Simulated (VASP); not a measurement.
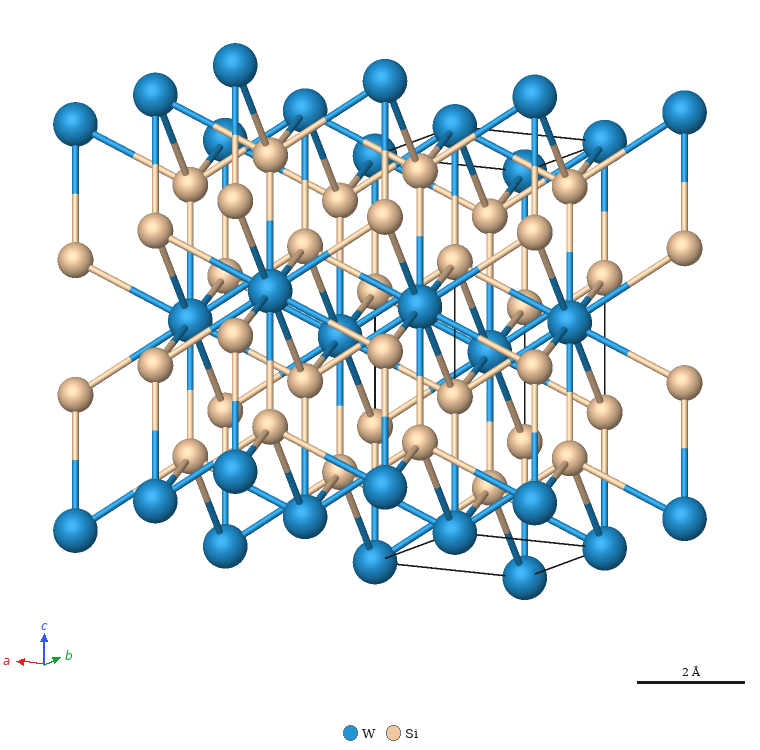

*The structure as given in the input (ball-and-stick view of the cell 2 times as large as that of the calculation, set on its symmetry axes, repeated 3 × 2 × 1, seen at an oblique angle).*

# WSi$_{2}$: potential calculation

- system: WSi$_{2}$ (I4/mmm, 3 atoms in the cell)
- method: Kohn-Sham DFT of a periodic cell, PBE with D3(BJ), VASP PAW PBE potentials, recommended, no spin polarisation (VASP 6.6.1)

The structure was built on a prototype by a generator; it need not be a known phase. It belongs to a series of runs on one base structure; here: ladder = pbe-d3bj.

**INCAR**
```
SYSTEM = Si2W
  ALGO = Normal
  EDIFF = 1E-6
  ENCUT = 520
  GGA = PE
  ISIF = 2
  ISMEAR = 1
  IVDW = 12
  LASPH = .TRUE.
  LCHARG = .TRUE.
  LREAL = .FALSE.
  LVHAR = .TRUE.
  LWAVE = .FALSE.
  NELM = 80
  PREC = Accurate
  SIGMA = 0.1
```

**KPOINTS**
```
k-points
0
G
  14 14 18
  0 0 0
```

**POSCAR**
```
Si2W                                    
1.0
   -1.5972089822      1.5972089822      3.8984782956
    1.5972089822     -1.5972089822      3.8984782956
    1.5972089822      1.5972089822     -3.8984782956
  W               Si            
     1     2
Direct
     0.0000000000000000    0.0000000000000000    0.0000000000000000
     0.3341333737537166    0.3341333737537166    0.0000000000000000
     0.6658666262462835    0.6658666262462835    0.0000000000000000
```

Launched with:
```bash
cat potpaw_PBE.64/W_sv/POTCAR potpaw_PBE.64/Si/POTCAR > POTCAR
mpirun -np 1 vasp_std > vasp.out
```

**OSZICAR**
```
N       E                     dE             d eps       ncg     rms          rms(c)
DAV:   1     0.127058804736E+03    0.12706E+03   -0.11227E+04 27458   0.148E+03
DAV:   2    -0.213460414414E+02   -0.14840E+03   -0.14647E+03 31321   0.361E+02
DAV:   3    -0.256032867490E+02   -0.42572E+01   -0.41601E+01 36879   0.520E+01
DAV:   4    -0.256337812972E+02   -0.30495E-01   -0.30479E-01 31286   0.517E+00
DAV:   5    -0.256341574544E+02   -0.37616E-03   -0.37614E-03 37103   0.576E-01    0.262E+01
DAV:   6    -0.248880131287E+02    0.74614E+00   -0.43173E+00 33477   0.157E+01    0.922E+00
DAV:   7    -0.248083068613E+02    0.79706E-01   -0.26028E-01 30838   0.311E+00    0.458E+00
DAV:   8    -0.247875850058E+02    0.20722E-01   -0.40896E-02 35990   0.182E+00    0.304E-01
DAV:   9    -0.247871809531E+02    0.40405E-03   -0.11871E-03 32462   0.286E-01    0.174E-01
DAV:  10    -0.247871105322E+02    0.70421E-04   -0.29870E-04 34058   0.175E-01    0.359E-02
DAV:  11    -0.247871053466E+02    0.51856E-05   -0.34151E-05 34590   0.487E-02    0.136E-02
DAV:  12    -0.247871053728E+02   -0.26176E-07   -0.13867E-06 22223   0.895E-03
   1 F= -.26533144E+02 E0= -.26533152E+02  d E =0.235505E-04
```

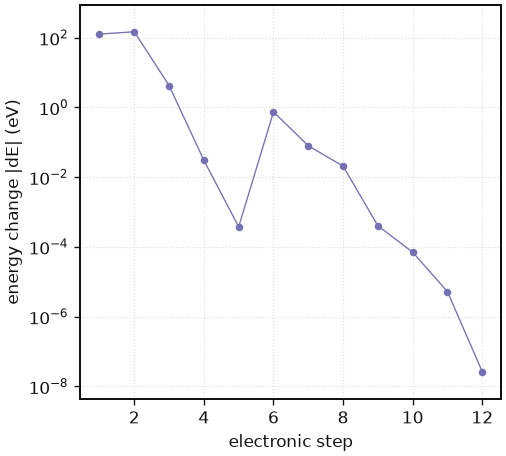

*Convergence of the self-consistent field: energy change |dE| against the electronic step.*

It takes 12 electronic steps. The density is held fixed in the first few steps, and dE rises again when its update begins.

**Parts of OUTCAR**
```
SYSTEM = Si2W
   EDIFF = 1E-6
   ENCUT = 520
   GGA = PE
   ISIF = 2
   ISMEAR = 1
   IVDW = 12
   LASPH = .TRUE.
   LREAL = .FALSE.
   NELM = 80
   PREC = Accurate
 IVDW          = 12
 VDW_S6        =  1.00000000  s6, scaling of the dipole-dipole dispersion
 VDW_S8        =  0.78750002  s8, scaling of the dipole-quadrupole dispersion
 VDW_A1        =  0.42890000  a1, scaling of the critical radii
 VDW_A2        =  4.44070005  a2, offset of the critical radii
 VDW_RADIUS    = 50.20216178  two-body interaction cutoff (in Angstroms)
 VDW_CNRADIUS  = 21.16708996  CN, coordination number cutoff (in Angstroms)

 ion  position               nearest neighbor table
   1  0.000  0.000  0.000-   3 2.60   2 2.60   3 2.60   2 2.60   3 2.60   2 2.60   2 2.60   3 2.60
                             2 2.61   3 2.61
   2  0.334  0.334  0.000-   3 2.59   1 2.60   1 2.60   1 2.60   1 2.60   1 2.61   3 2.61   3 2.61
                             3 2.61   3 2.61
   3  0.666  0.666  0.000-   2 2.59   1 2.60   1 2.60   1 2.60   1 2.60   1 2.61   2 2.61   2 2.61
                             2 2.61   2 2.61

  LATTYP: Found a body centered tetragonal cell.
 ALAT       =     3.1944179644
 C/A-ratio  =     2.4408066440

  Lattice vectors:

 A1 = (  -1.5972089822,   1.5972089822,   3.8984782956)
 A2 = (   1.5972089822,  -1.5972089822,   3.8984782956)
 A3 = (   1.5972089822,   1.5972089822,  -3.8984782956)

Analysis of symmetry for initial positions (statically):
=====================================================================
 Subroutine PRICEL returns:
 Original cell was already a primitive cell.

 Routine SETGRP: Setting up the symmetry group for a
 body centered tetragonal supercell.

 Subroutine GETGRP returns: Found 16 space group operations
 (whereof 16 operations were pure point group operations)
 out of a pool of 16 trial point group operations.

The static configuration has the point symmetry D_4h.

Analysis of symmetry for dynamics (positions and initial velocities):
=====================================================================
 Subroutine PRICEL returns:
 Original cell was already a primitive cell.

 Routine SETGRP: Setting up the symmetry group for a
 body centered tetragonal supercell.

 Subroutine GETGRP returns: Found 16 space group operations
 (whereof 16 operations were pure point group operations)
 out of a pool of 16 trial point group operations.

The dynamic configuration has the point symmetry D_4h.

 Subroutine INISYM returns: Found 16 space group operations
 (whereof 16 operations are pure point group operations),
 and found     1 'primitive' translations

----------------------------------------------------------------------------------------

                                     Primitive cell

  volume of cell :      39.7813

  direct lattice vectors                    reciprocal lattice vectors
    -1.597208982  1.597208982  3.898478296     0.000000000  0.313046073  0.128255171
     1.597208982 -1.597208982  3.898478296     0.313046073  0.000000000  0.128255171
     1.597208982  1.597208982 -3.898478296     0.313046073  0.313046073  0.000000000

  length of vectors
     4.505583879  4.505583879  4.505583879     0.338300507  0.338300507  0.442714002

  position of ions in fractional coordinates (direct lattice)
     0.000000000  0.000000000  0.000000000
     0.334133374  0.334133374  0.000000000
     0.665866626  0.665866626  0.000000000

  ion indices of the primitive-cell ions
   primitive index   ion index
                 1           1
                 2           2
                 3           3

----------------------------------------------------------------------------------------

 KPOINTS: k-points

Automatic generation of k-mesh.
 Grid dimensions read from file:
 generate k-points for:   14   14   18

 Generating k-lattice:

  Cartesian coordinates                     Fractional coordinates (reciprocal lattice)
     0.000000000  0.022360434  0.009161084     0.071428571  0.000000000  0.000000000
     0.022360434  0.000000000  0.009161084     0.000000000  0.071428571  0.000000000
     0.017391449  0.017391449  0.000000000     0.000000000  0.000000000  0.055555556

  Length of vectors
     0.024164322  0.024164322  0.024595222

  Shift w.r.t. Gamma in fractional coordinates (k-lattice)
     0.000000000  0.000000000  0.000000000

 -----------------------------------------------------------------------------
|                                                                             |
|           W    W    AA    RRRRR   N    N  II  N    N   GGGG   !!!           |
|           W    W   A  A   R    R  NN   N  II  NN   N  G    G  !!!           |
|           W    W  A    A  R    R  N N  N  II  N N  N  G       !!!           |
|           W WW W  AAAAAA  RRRRR   N  N N  II  N  N N  G  GGG   !            |
|           WW  WW  A    A  R   R   N   NN  II  N   NN  G    G                |
|           W    W  A    A  R    R  N    N  II  N    N   GGGG   !!!           |
|                                                                             |
|     Your reciprocal lattice and k-lattice belong to different lattice       |
|     classes:                                                                |
|                                                                             |
|        The reciprocal lattice is body-centered tetragonal,                  |
|        whereas your k-lattice is base-centered monoclinic.                  |
|                                                                             |
|     Results are often still useful ...                                      |
|                                                                             |
 -----------------------------------------------------------------------------

 WARNING: IBZKPT: internal override: KBLOWUP is changed to .FALSE.
      ... skipping the blow-up phase ...

 Subroutine IBZKPT returns following result:
 ===========================================

 Found    915 irreducible k-points:

 Following reciprocal coordinates:
            Coordinates               Weight
  0.000000  0.000000  0.000000      1.000000
  0.071429  0.000000 -0.000000      4.000000
  0.142857  0.000000 -0.000000      4.000000
  0.214286  0.000000  0.000000      4.000000
  0.285714  0.000000  0.000000      4.000000
  0.357143  0.000000  0.000000      4.000000
  0.428571  0.000000  0.000000      4.000000
  0.500000  0.000000 -0.000000      4.000000
  0.071429  0.071429  0.000000      2.000000
  0.142857  0.071429 -0.000000      4.000000
  0.214286  0.071429  0.000000      4.000000
  0.285714  0.071429  0.000000      4.000000
  0.357143  0.071429 -0.000000      4.000000
  0.428571  0.071429 -0.000000      8.000000
  0.500000  0.071429  0.000000      8.000000
 -0.428571  0.071429  0.000000      4.000000
 -0.357143  0.071429 -0.000000      4.000000
 -0.285714  0.071429 -0.000000      4.000000
 -0.214286  0.071429  0.000000      4.000000
 -0.142857  0.071429  0.000000      4.000000
 -0.071429  0.071429  0.000000      2.000000
  0.142857  0.142857 -0.000000      2.000000
  0.214286  0.142857 -0.000000      4.000000
  0.285714  0.142857  0.000000      4.000000
 [... further k-points ...]
   k-points           NKPTS =    915   k-points in BZ     NKDIM =    915   number of bands    NBANDS=     15
   number of dos      NEDOS =    301   number of ions     NIONS =      3
   total plane-waves  NPLWV =  46656
   dimension x,y,z NGX =    36 NGY =   36 NGZ =   36
   dimension x,y,z NGXF=    72 NGYF=   72 NGZF=   72
   ions per type =               1   2
   NGX,Y,Z   is equivalent  to a cutoff of  13.28, 13.28, 13.28 a.u.
   NGXF,Y,Z  is equivalent  to a cutoff of  26.57, 26.57, 26.57 a.u.
 SYSTEM =  Si2W
   PREC   = accura    normal or accurate (medium, high low for compatibility)
   ISTART =      0    job   : 0-new  1-cont  2-samecut
   ICHARG =      2    charge: 1-file 2-atom 10-const
   ISPIN  =      1    spin polarized calculation?
   LNONCOLLINEAR =      F non collinear calculations
   LSORBIT =      F    spin-orbit coupling
   LASPH  =      T    aspherical Exc in radial PAW
   ENCUT  =  520.0 eV  38.22 Ry    6.18 a.u.   8.38  8.38  8.38*2*pi/ulx,y,z
   NELM   =     80;   NELMIN=  2; NELMDL= -5     # of ELM steps
   EDIFF  = 0.1E-05   stopping-criterion for ELM
   LREAL  =      F    real-space projection
   EDIFFG = 0.1E-04   stopping-criterion for IOM
   NSW    =      0    number of steps for IOM
   IBRION =     -1    ionic relax: 0-MD 1-quasi-New 2-CG
   NFREE  =      0    steps in history (QN), initial steepest desc. (CG)
   ISIF   =      2    stress and relaxation
   ISYM   =      2    0-nonsym 1-usesym 2-fastsym
   POTIM  = 0.5000    time-step for ionic-motion
   TEBEG  =    0.0;   TEEND  =   0.0 temperature during run
   PSTRESS=    0.0 pullay stress
   NELECT =      22.0000    total number of electrons
   NUPDOWN=      -1.0000    fix difference up-down
   EMIN   =  10.00;   EMAX   =-10.00  energy-range for DOS
   EFERMI =   0.00;   METHOD = LEGACY
   ISMEAR =     1;   SIGMA  =   0.10  broadening in eV -4-tet -1-fermi 0-gaus
   EFERMI_NEDOS =   21; number of points for ismear=-14 and -15
   IALGO  =     38    algorithm
   IMIX   =      4    mixing-type and parameters
     AMIX     =   0.40;   BMIX     =  1.00
     AMIX_MAG =   1.60;   BMIX_MAG =  1.00
  volume/ion in A,a.u.               =      13.26        89.49
  Fermi-wavevector in a.u.,A,eV,Ry     =   1.343764  2.539345 24.568047  1.805700
  Thomas-Fermi vector in A             =   2.471811
   LORBIT       =      0    0 simple, 1 ext, 2 COOP (PROOUT), +10 PAW based schemes
   GGA     = PE    functional components
   LHFCALC =     F    Hartree Fock is set to
   AEXX    =    0.0000 exact exchange contribution
   IVDW    =    12    specifies the selected vdW correction
   LEPSILON=     F    determine dielectric tensor
   LRPA    =     F    only Hartree local field effects (RPA)
 non-spin polarized calculation
 Methfessel and Paxton  Order N= 1 SIGMA  =   0.10
  energy-cutoff  :      520.00
  volume of cell :       39.78
 maximum number of plane-waves:      1090
 NGX is ok and might be reduce to    36
   NGX = 17   NGY = 17   NGZ = 17

 number of electron      21.9999999 magnetization

 Free energy of the ion-electron system (eV)
  ---------------------------------------------------
  ext. energy  EPLUGINS =         0.00000000
  ---------------------------------------------------
  free energy    TOTEN  =       -24.78710537 eV

  energy without entropy =      -24.78712892  energy(sigma->0) =      -24.78711322

 E-fermi :  12.1756     XC(G=0): -12.6071     alpha+bet :-19.3196

 val. band max:       12.1716776031   @ k =  -0.3571   0.4286   0.3889
 cond. band min:      12.1762123987   @ k =  -0.0714  -0.1429   0.1667
 fundamental gap:      0.0045347956
 Fermi energy:        12.1755508495

 k-point     1 :       0.0000    0.0000    0.0000
  band No.  band energies     occupation
      1     -61.6155      2.00000
      2     -25.8967      2.00000
      3     -25.8616      2.00000
      4     -25.8616      2.00000
      5      -2.0239      2.00000
      6       5.2452      2.00000
      7       8.4536      2.00000
      8       8.8086      2.00000
      9       9.3061      2.00000
     10       9.3061      2.00000
     11      12.8498     -0.00000
     12      15.0343      0.00000
     13      15.0518      0.00000
     14      15.3558      0.00000
     15      15.3558      0.00000

 k-point     2 :       0.0714    0.0000   -0.0000
  band No.  band energies     occupation
      1     -61.6151      2.00000
      2     -25.8959      2.00000
      3     -25.8734      2.00000
      4     -25.8606      2.00000
      5      -1.9248      2.00000
      6       5.2563      2.00000
      7       8.1248      2.00000
      8       8.8127      2.00000
      9       9.3725      2.00000
     10       9.4434      2.00000
     11      12.4520     -0.00066
     12      14.7535      0.00000
     13      15.0098      0.00000
     14      15.3593      0.00000
     15      15.8109      0.00000

 k-point     3 :       0.1429    0.0000   -0.0000
  band No.  band energies     occupation
      1     -61.6139      2.00000
      2     -25.9062      2.00000
      3     -25.8933      2.00000
      4     -25.8576      2.00000
      5      -1.6313      2.00000
      6       5.2612      2.00000
      7       7.4924      2.00000
      8       8.7666      2.00000
      9       9.5641      2.00000
     10       9.6155      2.00000
     11      11.7176      2.00000
     12      14.0534     -0.00000
     13      14.6178      0.00000
     14      16.0925      0.00000
     15      16.5552      0.00000

 k-point     4 :       0.2143    0.0000    0.0000
  band No.  band energies     occupation
      1     -61.6123      2.00000
      2     -25.9532      2.00000
      3     -25.8898      2.00000
      4     -25.8533      2.00000
      5      -1.1543      2.00000
      6       5.1490      2.00000
      7       6.9032      2.00000
      8       8.5347      2.00000
      9       9.7036      2.00000
     10       9.8384      2.00000
     11      11.0498      2.00000
     12      13.5786     -0.00000
     13      14.4464      0.00000
     14      16.7389      0.00000
     15      16.7548      0.00000

 k-point     5 :       0.2857    0.0000    0.0000
  band No.  band energies     occupation
      1     -61.6104      2.00000
      2     -26.0050      2.00000
      3     -25.8858      2.00000
      4     -25.8485      2.00000
      5      -0.5115      2.00000
      6       4.7338      2.00000
      7       6.5870      2.00000
      8       8.0792      2.00000
      9       9.6875      2.00000
     10       9.9585      2.00000
     11      10.7710      2.00000
     12      13.6130     -0.00000
     13      14.5895      0.00000
     14      16.4284      0.00000
     15      16.9022      0.00000

 [... the levels of 18 k-points are left out ...]

 k-point    24 :       0.2857    0.1429    0.0000
  band No.  band energies     occupation
      1     -61.6089      2.00000
      2     -25.9997      2.00000
      3     -25.8918      2.00000
      4     -25.8833      2.00000
      5       0.0259      2.00000
      6       4.3873      2.00000
      7       6.5506      2.00000
      8       8.2956      2.00000
      9       9.2375      2.00000
     10       9.6324      2.00000
     11      10.2624      2.00000
     12      14.2476      0.00000
     13      14.7540      0.00000
     14      16.0719      0.00000
     15      16.9358      0.00000

 [... further k-points ...]

------------------------ aborting loop because EDIFF is reached ----------------------------------------

 Edisp (eV)   -1.74604

 E8    (eV) :    -0.7884

  FORCE on cell =-STRESS in cart. coord.  units (eV):
  Direction    XX          YY          ZZ          XY          YZ          ZX
  --------------------------------------------------------------------------------------
  -------------------------------------------------------------------------------------
  Total      -0.02055    -0.02055    -0.00469     0.00000    -0.00000     0.00000
  in kB      -0.82749    -0.82749    -0.18897     0.00000    -0.00000     0.00000
  external pressure =       -0.61 kB  Pullay stress =        0.00 kB

 VOLUME and BASIS-vectors are now :
 -----------------------------------------------------------------------------
  energy-cutoff  :      520.00
  volume of cell :       39.78
      direct lattice vectors                 reciprocal lattice vectors
    -1.597208982  1.597208982  3.898478296     0.000000000  0.313046073  0.128255171
     1.597208982 -1.597208982  3.898478296     0.313046073  0.000000000  0.128255171
     1.597208982  1.597208982 -3.898478296     0.313046073  0.313046073  0.000000000

 POSITION                                       TOTAL-FORCE (eV/Angst)
 -----------------------------------------------------------------------------------
      0.00000      0.00000      0.00000        -0.000000     -0.000000      0.000000
      0.00000      0.00000      2.60522         0.000000      0.000000      0.001739
      0.00000      0.00000      5.19173        -0.000000     -0.000000     -0.001739
 -----------------------------------------------------------------------------------
    total drift:                               -0.000000      0.000000     -0.000000

  FREE ENERGIE OF THE ION-ELECTRON SYSTEM (eV)
  ---------------------------------------------------
  free  energy   TOTEN  =       -26.5331444202 eV

  energy  without entropy=      -26.5331679707  energy(sigma->0) =      -26.53315227
```

**CONTCAR**
```
Si2W
   1.00000000000000
    -1.5972089822000000    1.5972089822000000    3.8984782955999999
     1.5972089822000000   -1.5972089822000000    3.8984782955999999
     1.5972089822000000    1.5972089822000000   -3.8984782955999999
  W               Si
     1     2
Direct
     0.0000000000000000    0.0000000000000000    0.0000000000000000
     0.3341333737537155    0.3341333737537155    0.0000000000000000
     0.6658666262462845    0.6658666262462845    0.0000000000000000

  0.00000000E+00  0.00000000E+00  0.00000000E+00
  0.00000000E+00  0.00000000E+00  0.00000000E+00
  0.00000000E+00  0.00000000E+00  0.00000000E+00
```

**Summary**

| quantity | value |
| --- | --- |
| outcome | converged |
| space group (tolerance 0.01 Å) | I4/mmm (139) |
| electrons treated | 22 |
| free energy | −26.5331 eV |
| dispersion energy | −1.7460 eV |
| Fermi energy of the self-consistent step | 12.176 eV |
| gap on the k-point mesh | none (metallic) |
| pressure | −0.06 GPa |
| largest force (length of the vector) | 0.002 eV/Å |
| hardware | 1 thread of AMD EPYC (Zen 4), 64 GiB of memory available, shared host |
| wall time | 7.8 min |
| peak memory | 0.63 GiB |

**Notes**

Spin–orbit coupling is left out, which matters for W.
